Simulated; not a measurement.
**Single-point calculation, with input and output: Ni₂Ge**

- system: Ni₂Ge (3 atoms in the cell)
- method: DFT, PBE, plane waves, PAW, no spin polarisation

The structure was made by a generator, so it may or may not be a known phase. Some settings of this run were made unusual or wrong on purpose. Figures and captions count atoms from 1; the log counts them from 0 in places.

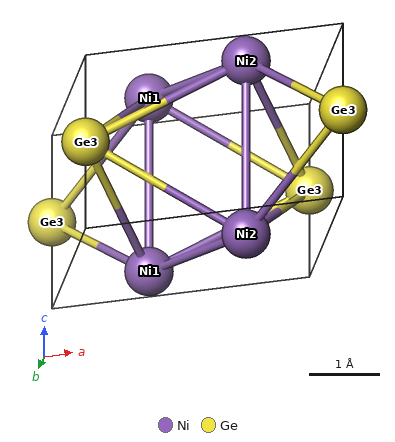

*The structure as given in the input (ball-and-stick view of the cell of the calculation, seen at an oblique angle; atoms are numbered from 1 in the order of the input).*

Near neighbours in the crystal (not all of them lie inside the picture): Ni has 6 Ge at 2.68 Å and 5 Ni at 2.34 to 2.62 Å; Ge has 2 Ge at 2.62 Å and 12 Ni at 2.68 Å.

**Input**
```yaml
crystal:
  lattice:
    - [4.0515674668, 0.0, 0.0]
    - [-2.0257837334, 3.5087603514, 0.0]
    - [0.0, 0.0, 2.6197738879]
  atoms:
    - { symbol: Ni, position: [0.3333333333, 0.6666666667, 0.0] }
    - { symbol: Ni, position: [0.6666666667, 0.3333333333, 0.0] }
    - { symbol: Ge, position: [0.0, 0.0, 0.5] }
basis:
  ecutwfc: 420
kpoints:
  mp_grid: { grid: [1, 1, 1] }
hamiltonian:
  xc: pbe
scf:
  occupations: { method: gaussian, width: 0.1 }
  max_iter: 50
output:
  forces: true
  eigenvalues: true
  stress: true
```

Command:
```bash
dft run input.yaml --threads 1 --pin off --max-ram 2560MiB --backend cpu --events-out ev --progress --plain --runs-dir out
```

**Output**
```
Engine: dft, x86_64-unknown-linux-gnu
Pseudopotentials: kind: paw
Pseudopotential: Ni, paw, valence charge 18, recommended cutoff 420 eV (normal), Ni.paw
Pseudopotential: Ge, paw, valence charge 14, recommended cutoff 420 eV (normal), Ge.paw
Functional definition: PBE
  parameter kappa = 0.804
  parameter beta = 0.06672455060314922
  exchange = pbe_x(kappa = kappa, mu = beta*pi^2/3)
  correlation = pbe_c(beta = beta)
Crystal: 3 atoms, lattice volume = 37.243 Å³
Basis set: ecut = 420 eV, 717 PW (Γ), exchange–correlation on 60×60×36 points (8 copies of the dense FFT grid, shifted against one another)
Bands: 30, of which v1, the nominal top of the filled ones, is band 25 counted from 1 (24 counted from 0)
Symmetry: 24 space group operations
Space group: P6/mmm (ITA 191), of the structure as read, at distance tolerance 3.3e-5 Å
k-points: 1
Non-local potential: Ni, projectors of the file, l = 0: 3, l = 1: 2, l = 2: 3, l = 3: 1
Non-local potential: Ge, projectors of the file, l = 0: 2, l = 1: 2, l = 2: 3, l = 3: 1
PAW form: soft (Blöchl's): semilocal exchange-correlation on the pseudo side does not see the compensation charge
PAW one-centre angular grid: Ni, 590 points (default); XC on 64 Gauss nodes
PAW one-centre angular grid: Ge, 590 points (default); XC on 64 Gauss nodes
Initial density: superposition of atomic densities (neutral atoms: chi_scale 0, normalization atom), corrected by the library's trained network
Initial wavefunctions: pseudopotential atomic-orbital guess
Functional: x = pbe(κ = 0.804, μ = 0.2195149727645171), c = pbe(β = 0.06672455060314922)
SCF iter   1: F=—  HF=-15973.418077 eV  |F-HF|=—  |Δ(HF+E_count)|=         —  Δρ=1.40e-1  dr2=1.89e0  ethr=1.77e-3  ⟨swp⟩=5.0  Hψ=108  notcnv=0
preconditioner: auto → none  [insulator: Δε(μ)=1.641 eV  Ē_g=13.047 eV  σ=0.100 eV  W_gap=1.00  n_scr=8 (ndim 8)  ℏωp=35.5 eV  f_vac=0.000  D(μ)=0.00/eV (n_scr^D=0)  ε∞_Penn≈8.4]
SCF iter   2: F=—  HF=-15972.653952 eV  |F-HF|=—  |Δ(HF+E_count)|=   7.64e-1  Δρ=5.34e-2  dr2=3.87e-1  ethr=1.77e-3  ⟨swp⟩=2.0  Hψ=50  notcnv=0  defer=1
SCF iter   3: F=—  HF=-15972.519789 eV  |F-HF|=—  |Δ(HF+E_count)|=   1.34e-1  Δρ=1.23e-2  dr2=3.48e-2  ethr=7.73e-4  ⟨swp⟩=2.0  Hψ=40  notcnv=0  defer=1
SCF iter   4: F=—  HF=-15972.509511 eV  |F-HF|=—  |Δ(HF+E_count)|=   1.03e-2  Δρ=8.09e-3  dr2=1.59e-2  ethr=6.95e-5  ⟨swp⟩=2.0  Hψ=60  notcnv=0  defer=1
SCF iter   5: F=—  HF=-15972.506974 eV  |F-HF|=—  |Δ(HF+E_count)|=   2.54e-3  Δρ=7.98e-4  dr2=2.01e-4  ethr=3.18e-5  ⟨swp⟩=2.0  Hψ=38  notcnv=0  defer=1
SCF iter   6: F=—  HF=-15972.506924 eV  |F-HF|=—  |Δ(HF+E_count)|=   4.94e-5  Δρ=3.82e-4  dr2=1.96e-5  ethr=4.02e-7  ⟨swp⟩=2.0  Hψ=54  notcnv=0  defer=1
SCF iter   7: F=—  HF=-15972.506929 eV  |F-HF|=—  |Δ(HF+E_count)|=   4.75e-6  Δρ=5.16e-5  dr2=4.96e-7  ethr=3.92e-8  ⟨swp⟩=2.0  Hψ=46  notcnv=0  defer=1
SCF iter   8: F=-15972.506929 eV  HF=-15972.506929 eV  |F-HF|=2.92e-9  |Δ(HF+E_count)|=   1.04e-7  Δρ=5.30e-6  dr2=4.25e-9  ethr=2.00e-10  ⟨swp⟩=8.0  Hψ=133  notcnv=0
SCF 1 converged in 8 iterations: F = -15972.506929 eV  dr2 = 4.25e-9
  greatest PAW one-centre occupation: 1.001 electrons in one spin orbital (limit 2), on the Ni atom at site 1 (counted from 0), in its partial waves of l = 1
```

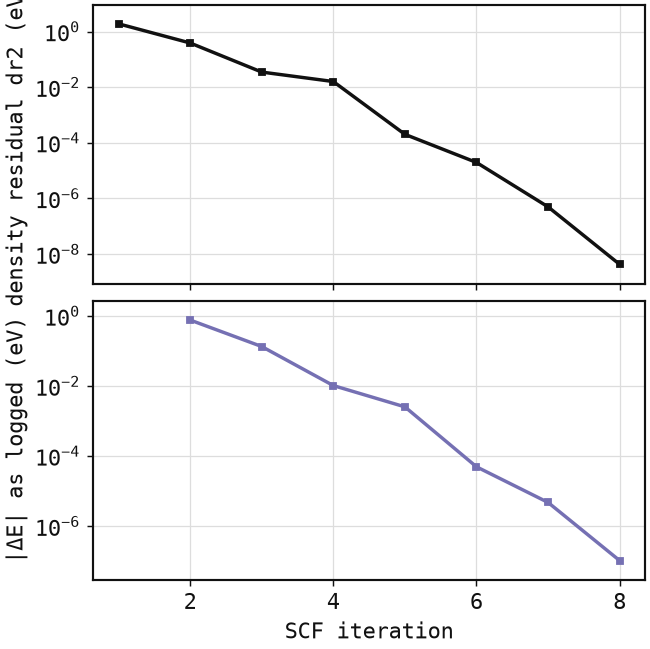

*Convergence of the self-consistent field: density residual dr2 and size of the energy change against the SCF iteration.*

The residual falls at every step.

```
SCF converged after 8 iterations
Free energy (F): -15972.506929 eV
Harris-Foulkes:  -15972.506929 eV  (|F-HF|=2.92e-9)
Internal energy: -15972.506929 eV  (E = F + TS)
E sigma→0 (E₀):  -15972.506929 eV
Fermi energy:    18.084292 eV
--- Per-component energies (eV) ---
  E_band       = -647.900032
  E_kinetic    = 688.535791
  E_local      = -9268.740920  (includes V_loc(G=0)·N_el)
  E_nonlocal   = 1684.347132
  E_hartree    = 3946.134875
  E_xc         = -249.957805
  E_vxc        = -289.155853  (∫ρ·V_xc dr)
  E_paw        = -5274.382929  (= ΣΔE_a)
  E_vpaw       = -1355.150818  (= ΣTr[D̂ρ^β])
  E_aug_tail   = 0.001275  (compensation charges beyond the density's cutoff)
  E_ewald      = -7498.444347
  E_smearing   = -0.000000  (= −TS)
  E_closure    = -0.000000  (closes the sum)
  Σ components = -15972.506929   (vs F -15972.506929, Δ=0.00e0)
--- Forces (eV/Å), atoms counted from 1 ---
  atom   1  Ni    -0.00000000     0.00000000     0.00000000
  atom   2  Ni     0.00000000    -0.00000000     0.00000000
  atom   3  Ge    -0.00000000     0.00000000     0.00000000
  max |Σ_I F_I| component: 1.66e-24 eV/Å
--- Stress (GPa, compression-positive) ---
       90.806750      -0.000000       0.000000
       -0.000000      90.806750       0.000000
        0.000000       0.000000     -99.899801
  P = ⅓ Tr σ = 27.2379 GPa (272.379 kbar)
--- Band table (eV) ---
  k-point 0: bands = ["-86.1525", "-86.1130", "-47.2033", "-47.2033", "-47.0508", "-47.0508", "-45.3152", "-45.2818", "-8.2755", "-8.2755", "-8.2051", "-8.0623", "-8.0623", "3.9325", "12.2130", "12.2130", "13.9395", "13.9395", "14.3215", "15.3616", "15.8058", "15.8058", "16.6183", "16.6183", "17.5324", "18.6423", "18.6423", "19.8266", "19.8266", "24.4462"]
```

**What the run reported**

- outcome: converged
- space group (tolerance 0.01 Å): P6/mmm (191)
- electrons treated: 50
- free energy: −15972.5069 eV
- Fermi energy: 18.084 eV
- gap on the k-point mesh: 1.11 eV
- pressure: 27.24 GPa
- largest force (length of the vector): under 0.001 eV/Å
- hardware: 1 thread of Intel Xeon (Granite Rapids), 192 GiB of memory available, shared host
- peak memory: 0.33 GiB

**What went wrong**

The input was spoiled on purpose: one k-point for a small cell (`kpoints.mp_grid.grid`). One point cannot sample the zone of a small cell. The run converged all the same; its numbers are those of the faulty input and shouldn't be used.

Cost: the run behind this (3 atoms in its input) took 0.4 s (wall time) on one thread of Intel Xeon 6975P-C (Granite Rapids). The machine was shared, so the time is rough. The program was a development build.
